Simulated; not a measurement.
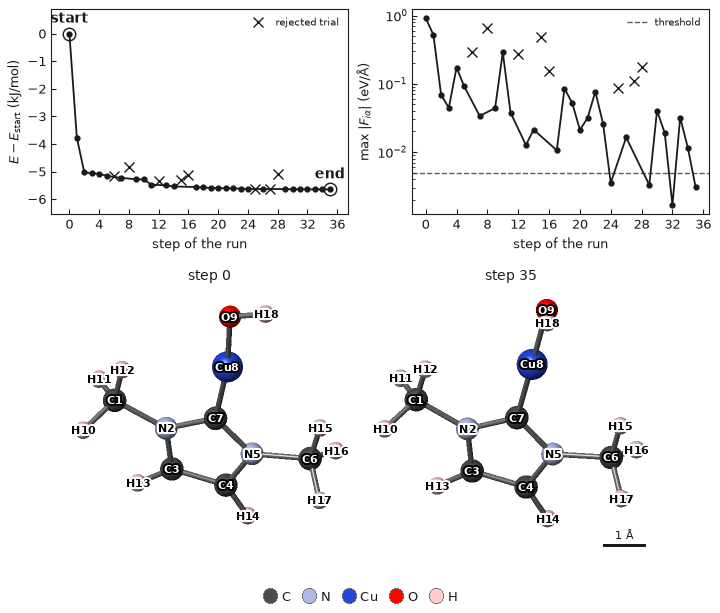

First and last geometry of a relaxation of C₅H₉CuN₂O, with the history of the run. Style: ball-and-stick. Shown from a free direction.

The start comes from GFN2-xTB.

Theory: RKS PBE0-D4/def2-TZVP. Set-up: force threshold 0.005 eV/Å; at most 150 steps.

### What do the curves and the structures tell?

It converged. Over 27 accepted moves (35 points after the start) the energy falls by 5.64 kJ/mol. The largest force component goes from 0.92 to 0.0031 eV/Å. The line search rejected the trial steps at points 6, 8, 12, 15, 16, 25, 27, 28 of the run, counted from 0. The forces were under the threshold at step 24 (counted from 0), but the run went on from there. The atom that moves furthest after the best rigid fit is H18 (0.60 Å). Largest moves by element: H 0.60 Å, O 0.44 Å, Cu 0.13 Å, C 0.05 Å, N 0.03 Å. Among the contacts that change: Cu8–O9 1.736 → 1.793 Å, C7–Cu8 1.862 → 1.873 Å, C1–N2 1.436 → 1.444 Å, C3–H13 1.070 → 1.077 Å. Bond angles that change, for instance: C7–Cu8–O9 173.0° → 176.2°, N2–C7–Cu8 125.7° → 127.9°.

Time and hardware: the PBE0-D4/def2-TZVP relaxation behind this (18 atoms in its input) needed 2.3 min (wall time) on one NVIDIA H100 GPU, with 4 threads of AMD EPYC 7R13. The host and GPU were shared, and the program was a development build.
